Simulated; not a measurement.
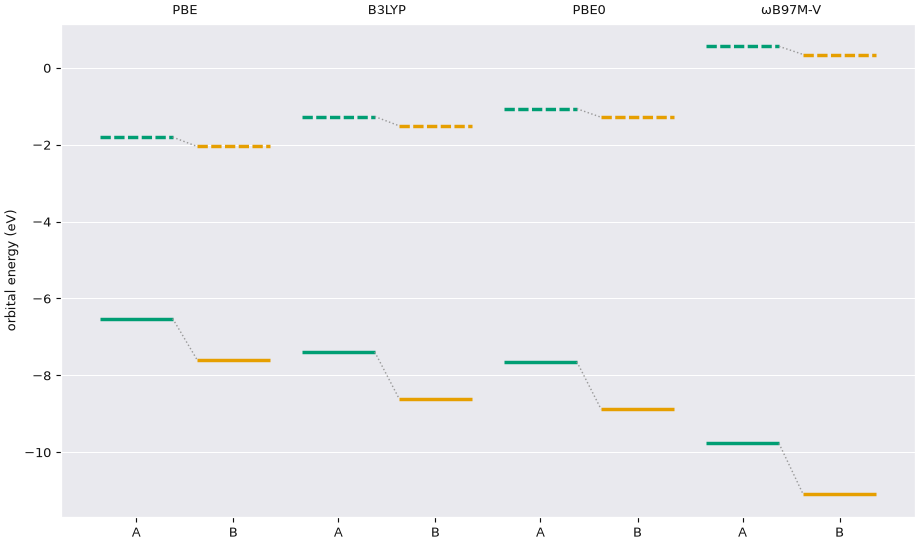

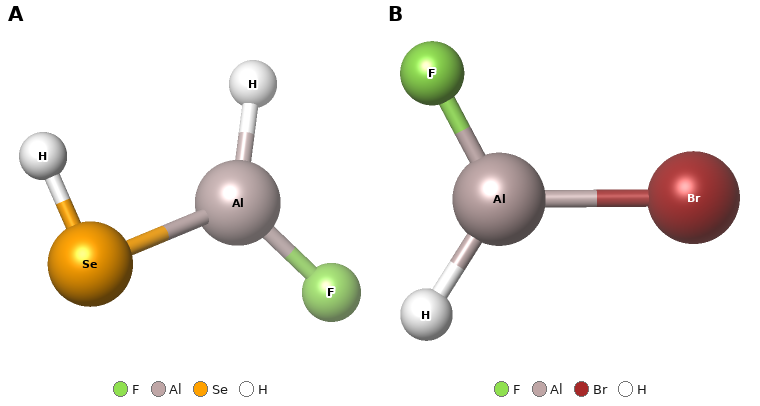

One change: A, AlH₂SeF (SMILES [F][AlH][SeH]), becomes B, AlHBrF (SMILES [F][AlH][Br]). SeH on Al is replaced by Br. HOMO (solid) and LUMO (dashed) computed in def2-TZVPP at PBE0-D4/def2-TZVP geometries, both minima by their frequencies, gas phase. Empty levels above zero depend strongly on the basis.

What does the change do to HOMO and LUMO?

Answer. PBE: the HOMO falls by 1.06 eV, the LUMO falls by 0.24 eV, and the separation goes from 4.72 to 5.55 eV. B3LYP: the HOMO falls by 1.21 eV, the LUMO falls by 0.24 eV, and the separation goes from 6.13 to 7.10 eV. PBE0: the HOMO falls by 1.24 eV, the LUMO falls by 0.22 eV, and the separation goes from 6.58 to 7.60 eV. ωB97M-V: the HOMO falls by 1.33 eV, the LUMO falls by 0.21 eV, and the separation goes from 10.33 to 11.44 eV.

Do the functionals agree on the effect?

Answer. They agree on the direction for both levels; the HOMO shift lies between −1.33 and −1.06 eV and the LUMO shift between −0.24 and −0.21 eV, while the separations themselves differ by up to 5.9 eV between functionals.
